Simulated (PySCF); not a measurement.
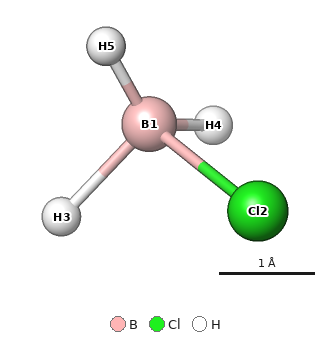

**Figure 1.** The input geometry (ball-and-stick view, seen at an oblique angle; atoms are numbered from 1 in the order of the input). Bond lengths as drawn: B–Cl 1.93 Å and B–H 1.03 to 1.38 Å.

**BH$_{3}$Cl (charge −1): geometry relaxation**

BH$_{3}$Cl, charge −1, computed with KT3/6-311+G*, RKS (PySCF 2.14.0).

The atoms were displaced at random from an optimised geometry. Figures and captions count atoms from 1; the log counts them from 0 in places.

### The program's output
```
#|     Arguments passed to driver run_optimizer():      |#
customengine              <pyscf.geomopt.geometric_solver.PySCFEngine object>
maxiter                   100
----------------------------------------------------------
Custom engine selected.
Bonds will be generated from interatomic distances less than 1.20 times sum of covalent radii
Creating artificial bond to isolated atom: 3-1
15 internal coordinates being used (instead of 15 Cartesians)
Internal coordinate system (atoms numbered from 1):
Distance 1-2
Distance 1-4
Distance 1-5
Distance 1-3
Angle 2-1-4
Angle 2-1-5
Angle 2-1-3
Angle 4-1-5
Angle 3-1-4
Angle 3-1-5
Translation-X 1-5
Translation-Y 1-5
Translation-Z 1-5
Rotation-A 1-5
Rotation-B 1-5
Rotation-C 1-5
<class 'geometric.internal.Distance'> : 4
<class 'geometric.internal.Angle'> : 6
<class 'geometric.internal.TranslationX'> : 1
<class 'geometric.internal.TranslationY'> : 1
<class 'geometric.internal.TranslationZ'> : 1
<class 'geometric.internal.RotationA'> : 1
<class 'geometric.internal.RotationB'> : 1
<class 'geometric.internal.RotationC'> : 1
> ===== Optimization Info: ====
> Job type: Energy minimization
> Maximum number of optimization cycles: 100
> Initial / maximum trust radius (Angstrom): 0.100 / 0.300
> Convergence Criteria:
> Will converge when all 5 criteria are reached:
>  |Delta-E| < 1.00e-06
>  RMS-Grad  < 3.00e-04
>  Max-Grad  < 4.50e-04
>  RMS-Disp  < 1.20e-03
>  Max-Disp  < 1.80e-03
> === End Optimization Info ===

Geometry optimization cycle 1
Cartesian coordinates (Angstrom)
 Atom        New coordinates             dX        dY        dZ
   B   0.038798   0.017525   0.221459    0.000000  0.000000  0.000000
  Cl  -0.861808   0.554334  -1.401267    0.000000  0.000000  0.000000
   H   1.298125  -0.321173  -0.234741    0.000000  0.000000  0.000000
   H  -0.420775  -1.065315   0.398587    0.000000  0.000000  0.000000
   H   0.083998   0.785882   0.903681    0.000000  0.000000  0.000000

WARN: Mole.unit (angstrom) is changed to Bohr

converged SCF energy = -490.484657613113
--------------- DFRKS_Scanner gradients ---------------
         x                y                z
0 B    -0.0441319189     0.1022472677     0.1026342316
1 Cl     0.0055105653    -0.0084721575     0.0050027695
2 H     0.0294300699    -0.0135618839    -0.0148747393
3 H     0.0077087827     0.0022955555    -0.0149437244
4 H     0.0015235438    -0.0824847352    -0.0778252848
----------------------------------------------
cycle 1: E = -490.484657613  dE = -490.485  norm(grad) = 0.193611
Step    0 : Gradient = 8.659e-02/1.514e-01 (rms/max) Energy = -490.4846576131
Hessian Eigenvalues: 5.00000e-02 5.00000e-02 5.00000e-02 ... 1.79718e-01 2.54410e-01 4.30069e-01

Geometry optimization cycle 2
Cartesian coordinates (Angstrom)
 Atom        New coordinates             dX        dY        dZ
   B   0.103201  -0.051705   0.148541    0.064403 -0.069230 -0.072918
  Cl  -0.872733   0.583641  -1.426550   -0.010925  0.029307 -0.025283
   H   1.225574  -0.284224  -0.193158   -0.072551  0.036949  0.041583
   H  -0.422383  -1.097631   0.433527   -0.001608 -0.032316  0.034940
   H   0.102508   0.819899   0.925716    0.018510  0.034017  0.022035
converged SCF energy = -490.511589932187
--------------- DFRKS_Scanner gradients ---------------
         x                y                z
0 B    -0.0022694275     0.0138625870     0.0141265636
1 Cl     0.0004888786    -0.0019007163     0.0021850914
2 H    -0.0074962161    -0.0000533826     0.0050595158
3 H     0.0040709637    -0.0009559080    -0.0066337559
4 H     0.0052328957    -0.0109197659    -0.0147104715
----------------------------------------------
cycle 2: E = -490.511589932  dE = -0.0269323  norm(grad) = 0.0301963
Step    1 : Displace = 7.548e-02/1.195e-01 (rms/max) Trust = 1.000e-01 (=) Grad = 1.350e-02/1.992e-02 (rms/max) E (change) = -490.5115899322 (-2.693e-02) Quality = 1.086
Hessian Eigenvalues: 4.99997e-02 5.00000e-02 5.00000e-02 ... 1.79130e-01 2.53646e-01 3.78300e-01

Geometry optimization cycle 3
Cartesian coordinates (Angstrom)
 Atom        New coordinates             dX        dY        dZ
   B   0.116948  -0.070920   0.137967    0.013747 -0.019215 -0.010574
  Cl  -0.864296   0.591638  -1.435363    0.008437  0.007997 -0.008813
   H   1.271413  -0.281684  -0.239656    0.045839  0.002540 -0.046498
   H  -0.450893  -1.086173   0.476365   -0.028509  0.011458  0.042838
   H   0.061278   0.815131   0.947224   -0.041230 -0.004769  0.021508
converged SCF energy = -490.513326972158
--------------- DFRKS_Scanner gradients ---------------
         x                y                z
0 B    -0.0068526182     0.0030160452     0.0065409912
1 Cl     0.0001640978    -0.0000451669     0.0008472579
2 H     0.0071506114    -0.0008838378    -0.0026042136
3 H    -0.0007152183    -0.0007735851    -0.0011829074
4 H     0.0002808145    -0.0012955467    -0.0035631859
----------------------------------------------
cycle 3: E = -490.513326972  dE = -0.00173704  norm(grad) = 0.013238
Step    2 : Displace = 4.496e-02/6.601e-02 (rms/max) Trust = 1.414e-01 (+) Grad = 5.920e-03/9.942e-03 (rms/max) E (change) = -490.5133269722 (-1.737e-03) Quality = 0.931
Hessian Eigenvalues: 4.99928e-02 5.00000e-02 5.00000e-02 ... 1.80319e-01 2.55266e-01 3.55398e-01

Geometry optimization cycle 4
Cartesian coordinates (Angstrom)
 Atom        New coordinates             dX        dY        dZ
   B   0.124465  -0.072863   0.128763    0.007517 -0.001944 -0.009204
  Cl  -0.860155   0.591757  -1.446653    0.004141  0.000119 -0.011290
   H   1.252443  -0.278484  -0.243019   -0.018969  0.003200 -0.003363
   H  -0.443519  -1.080972   0.487609    0.007373  0.005202  0.011244
   H   0.059465   0.807221   0.957571   -0.001813 -0.007909  0.010346
converged SCF energy = -490.51356219516
--------------- DFRKS_Scanner gradients ---------------
         x                y                z
0 B     0.0027634391    -0.0009765986    -0.0001380454
1 Cl    -0.0001139512     0.0003981671    -0.0002517821
2 H    -0.0019140991     0.0005752522     0.0003371525
3 H    -0.0003094091     0.0000381538     0.0003306003
4 H    -0.0003970154    -0.0000159448    -0.0002403617
----------------------------------------------
cycle 4: E = -490.513562195  dE = -0.000235223  norm(grad) = 0.00365716
Step    3 : Displace = 1.447e-02/1.915e-02 (rms/max) Trust = 2.000e-01 (+) Grad = 1.636e-03/2.934e-03 (rms/max) E (change) = -490.5135621952 (-2.352e-04) Quality = 0.813
Hessian Eigenvalues: 4.99651e-02 5.00000e-02 5.00000e-02 ... 2.00995e-01 2.54655e-01 3.51127e-01

Geometry optimization cycle 5
Cartesian coordinates (Angstrom)
 Atom        New coordinates             dX        dY        dZ
   B   0.121200  -0.070215   0.128331   -0.003265  0.002648 -0.000432
  Cl  -0.863498   0.589619  -1.447547   -0.003343 -0.002138 -0.000894
   H   1.255381  -0.280780  -0.240975    0.002938 -0.002296  0.002043
   H  -0.442796  -1.080863   0.484256    0.000723  0.000108 -0.003352
   H   0.061151   0.808101   0.958550    0.001687  0.000879  0.000980
converged SCF energy = -490.51358096363
--------------- DFRKS_Scanner gradients ---------------
         x                y                z
0 B     0.0001855646     0.0000387151     0.0006307456
1 Cl    -0.0002735120     0.0002419035    -0.0003858164
2 H     0.0001227427    -0.0000682247    -0.0000077780
3 H     0.0000294456     0.0000195724     0.0000156872
4 H    -0.0000347786    -0.0002096189    -0.0002172189
----------------------------------------------
cycle 5: E = -490.513580964  dE = -1.87685e-05  norm(grad) = 0.000910804
Step    4 : Displace = 3.663e-03/4.642e-03 (rms/max) Trust = 2.828e-01 (+) Grad = 4.073e-04/6.586e-04 (rms/max) E (change) = -490.5135809636 (-1.877e-05) Quality = 0.978
Hessian Eigenvalues: 4.96392e-02 5.00000e-02 5.00000e-02 ... 2.21968e-01 2.54777e-01 3.49974e-01

Geometry optimization cycle 6
Cartesian coordinates (Angstrom)
 Atom        New coordinates             dX        dY        dZ
   B   0.120499  -0.070143   0.127795   -0.000701  0.000071 -0.000536
  Cl  -0.863227   0.587570  -1.447543    0.000271 -0.002049  0.000004
   H   1.254588  -0.280294  -0.241813   -0.000793  0.000486 -0.000838
   H  -0.443136  -1.080985   0.483817   -0.000340 -0.000122 -0.000440
   H   0.061057   0.808467   0.958348   -0.000094  0.000366 -0.000203
converged SCF energy = -490.513582537368
--------------- DFRKS_Scanner gradients ---------------
         x                y                z
0 B     0.0000742019     0.0000335605     0.0004490518
1 Cl    -0.0001053726     0.0001025741    -0.0001878594
2 H     0.0000607729    -0.0000229316    -0.0000579616
3 H     0.0000000220     0.0000178769    -0.0000463430
4 H    -0.0000001212    -0.0001077354    -0.0001220193
----------------------------------------------
cycle 6: E = -490.513582537  dE = -1.57374e-06  norm(grad) = 0.000549306
Step    5 : Displace = 8.778e-04/1.407e-03 (rms/max) Trust = 3.000e-01 (+) Grad = 2.457e-04/4.564e-04 (rms/max) E (change) = -490.5135825374 (-1.574e-06) Quality = 1.377
Hessian Eigenvalues: 3.81062e-02 5.00000e-02 5.00000e-02 ... 2.07716e-01 2.54458e-01 3.32168e-01

Geometry optimization cycle 7
Cartesian coordinates (Angstrom)
 Atom        New coordinates             dX        dY        dZ
   B   0.119485  -0.070310   0.126088   -0.001014 -0.000166 -0.001707
  Cl  -0.864143   0.584646  -1.448132   -0.000916 -0.002923 -0.000589
   H   1.253866  -0.280012  -0.242360   -0.000722  0.000282 -0.000546
   H  -0.443189  -1.081218   0.483759   -0.000053 -0.000233 -0.000058
   H   0.060282   0.808786   0.957107   -0.000775  0.000319 -0.001241
converged SCF energy = -490.513583201761
--------------- DFRKS_Scanner gradients ---------------
         x                y                z
0 B     0.0000122626    -0.0000276791    -0.0000013229
1 Cl     0.0000125865     0.0000034035     0.0000168009
2 H    -0.0000066301     0.0000082206     0.0000077671
3 H    -0.0000133134     0.0000178323    -0.0000346098
4 H     0.0000248155     0.0000234366     0.0000451164
----------------------------------------------
cycle 7: E = -490.513583202  dE = -6.64393e-07  norm(grad) = 8.0225e-05
```

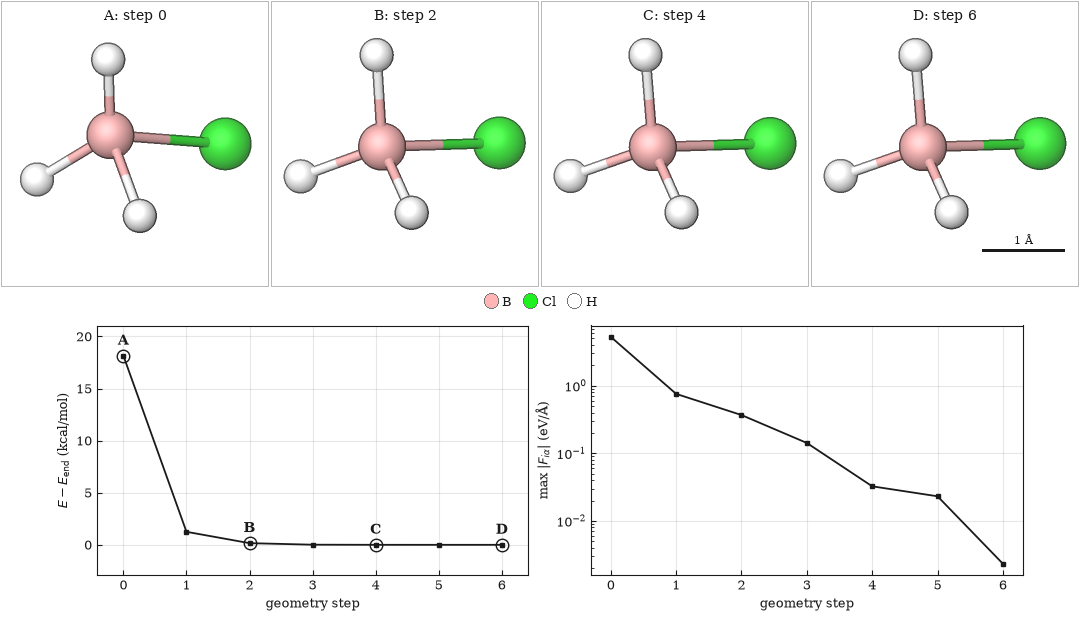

**Figure 2.** Frames of the relaxation (ball-and-stick view, seen at a tilt) above the curves, on which the letters mark them (steps are counted from 0).

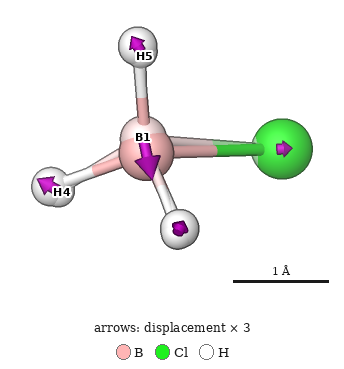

**Figure 3.** Start (faint) and end (solid) with the displacements as pink arrows, magnified 3 times (ball-and-stick view, seen at a tilt). The two geometries are laid on each other by the best rigid fit. The atom that moves furthest after the best rigid fit is B1 (0.15 Å). Largest moves by element: B 0.15 Å, H 0.09 Å, Cl 0.06 Å. Distances before and after: B1–H5 1.029 → 1.211 Å, B1–H3 1.382 → 1.211 Å, B1–Cl2 1.932 → 1.968 Å, B1–H4 1.190 → 1.211 Å. Among the angles that change: H4–B1–H5 126.7° → 112.4°, H3–B1–H4 100.3° → 112.4°, Cl2–B1–H5 111.7° → 106.4°. Over 6 geometry steps the energy falls by 18.2 kcal/mol. The largest force component goes from 5.3 to 0.0023 eV/Å. (Atoms are counted from 1 in the order of the input.)

```
Step    6 : Displace = 6.760e-04/1.013e-03 (rms/max) Trust = 3.000e-01 (=) Grad = 3.588e-05/5.657e-05 (rms/max) E (change) = -490.5135832018 (-6.644e-07) Quality = 0.834
Hessian Eigenvalues: 3.81062e-02 5.00000e-02 5.00000e-02 ... 2.07716e-01 2.54458e-01 3.32168e-01
Converged! =D

converged: True
B           0.11948545       -0.07030986        0.12608774
Cl         -0.86414290        0.58464643       -1.44813189
H           1.25386594       -0.28001192       -0.24235966
H          -0.44318862       -1.08121845        0.48375929
H           0.06028203        0.80878620        0.95710677
converged SCF energy = -490.513583201775
total energy: -490.51358320 hartree
```

### Trajectory as extended XYZ (Å, eV, eV/Å), 7 frames, from step=0 to step=6
```
5
Properties=species:S:1:pos:R:3:forces:R:3 step=0 energy=-13346.76747
B     0.0388    0.0175    0.2215    2.2694  -5.2578  -5.2777
Cl   -0.8618    0.5543   -1.4013   -0.2834   0.4357  -0.2573
H     1.2981   -0.3212   -0.2347   -1.5134   0.6974   0.7649
H    -0.4208   -1.0653    0.3986   -0.3964  -0.1180   0.7684
H     0.0840    0.7859    0.9037   -0.0783   4.2415   4.0019
5
Properties=species:S:1:pos:R:3:forces:R:3 step=1 energy=-13347.50033
B     0.1032   -0.0517    0.1485    0.1167  -0.7128  -0.7264
Cl   -0.8727    0.5836   -1.4265   -0.0251   0.0977  -0.1124
H     1.2256   -0.2842   -0.1932    0.3855   0.0027  -0.2602
H    -0.4224   -1.0976    0.4335   -0.2093   0.0492   0.3411
H     0.1025    0.8199    0.9257   -0.2691   0.5615   0.7564
5
Properties=species:S:1:pos:R:3:forces:R:3 step=2 energy=-13347.54760
B     0.1169   -0.0709    0.1380    0.3524  -0.1551  -0.3364
Cl   -0.8643    0.5916   -1.4354   -0.0084   0.0023  -0.0436
H     1.2714   -0.2817   -0.2397   -0.3677   0.0454   0.1339
H    -0.4509   -1.0862    0.4764    0.0368   0.0398   0.0608
H     0.0613    0.8151    0.9472   -0.0144   0.0666   0.1832
5
Properties=species:S:1:pos:R:3:forces:R:3 step=3 energy=-13347.55400
B     0.1245   -0.0729    0.1288   -0.1421   0.0502   0.0071
Cl   -0.8602    0.5918   -1.4467    0.0059  -0.0205   0.0129
H     1.2524   -0.2785   -0.2430    0.0984  -0.0296  -0.0173
H    -0.4435   -1.0810    0.4876    0.0159  -0.0020  -0.0170
H     0.0595    0.8072    0.9576    0.0204   0.0008   0.0124
5
Properties=species:S:1:pos:R:3:forces:R:3 step=4 energy=-13347.55451
B     0.1212   -0.0702    0.1283   -0.0095  -0.0020  -0.0324
Cl   -0.8635    0.5896   -1.4475    0.0141  -0.0124   0.0198
H     1.2554   -0.2808   -0.2410   -0.0063   0.0035   0.0004
H    -0.4428   -1.0809    0.4843   -0.0015  -0.0010  -0.0008
H     0.0612    0.8081    0.9586    0.0018   0.0108   0.0112
5
Properties=species:S:1:pos:R:3:forces:R:3 step=5 energy=-13347.55455
B     0.1205   -0.0701    0.1278   -0.0038  -0.0017  -0.0231
Cl   -0.8632    0.5876   -1.4475    0.0054  -0.0053   0.0097
H     1.2546   -0.2803   -0.2418   -0.0031   0.0012   0.0030
H    -0.4431   -1.0810    0.4838    0.0000  -0.0009   0.0024
H     0.0611    0.8085    0.9583    0.0000   0.0055   0.0063
5
Properties=species:S:1:pos:R:3:forces:R:3 step=6 energy=-13347.55457
B     0.1195   -0.0703    0.1261   -0.0006   0.0014   0.0001
Cl   -0.8641    0.5846   -1.4481   -0.0006  -0.0002  -0.0009
H     1.2539   -0.2800   -0.2424    0.0003  -0.0004  -0.0004
H    -0.4432   -1.0812    0.4838    0.0007  -0.0009   0.0018
H     0.0603    0.8088    0.9571   -0.0013  -0.0012  -0.0023
```

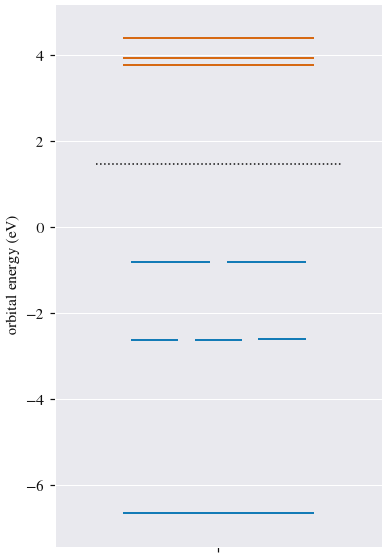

**Figure 4.** Orbital energies near the frontier; the dotted line parts filled from empty levels, and levels within 0.02 eV of each other stand side by side. Highest filled −0.82 eV, lowest empty 3.76 eV, 4.58 eV apart.

The run was set up as follows.

### Input file (input.py)
```python
from pyscf import gto, dft
from pyscf.geomopt.geometric_solver import kernel as optimise

molecule = gto.M(
    atom=[
    ('B', (0.038798, 0.017525, 0.221459)),
    ('Cl', (-0.861808, 0.554334, -1.401267)),
    ('H', (1.298125, -0.321173, -0.234741)),
    ('H', (-0.420775, -1.065315, 0.398587)),
    ('H', (0.083998, 0.785882, 0.903681)),
],
    max_memory=1860,
    basis='6-311+g*',
    spin=0,
    charge=-1,
    verbose=3,
)

ks = dft.RKS(molecule, xc='kt3')
ks = ks.density_fit(auxbasis='cc-pvtz-jkfit')
converged, mol_eq = optimise(ks, maxsteps=100)
print('converged:', converged)
print(mol_eq.tostring())

ks.reset(mol_eq)
molecule = mol_eq
ks.kernel()
energy = ks.e_tot
print(f'total energy: {energy:.8f} hartree')
```

Launched with:
```bash
OMP_NUM_THREADS=1 python input.py
```

### Results in brief

```json
{"quantity": "outcome", "value": "converged"}
{"quantity": "total energy", "value": "−490.513583 hartree"}
{"quantity": "basis functions", "value": "61"}
{"quantity": "HOMO", "value": "−0.82 eV"}
{"quantity": "LUMO", "value": "3.76 eV"}
{"quantity": "hardware", "value": "1 thread of Arm Neoverse V2, 24 GiB of memory available, shared host"}
{"quantity": "wall time", "value": "19 s"}
{"quantity": "peak memory", "value": "0.57 GiB"}
```
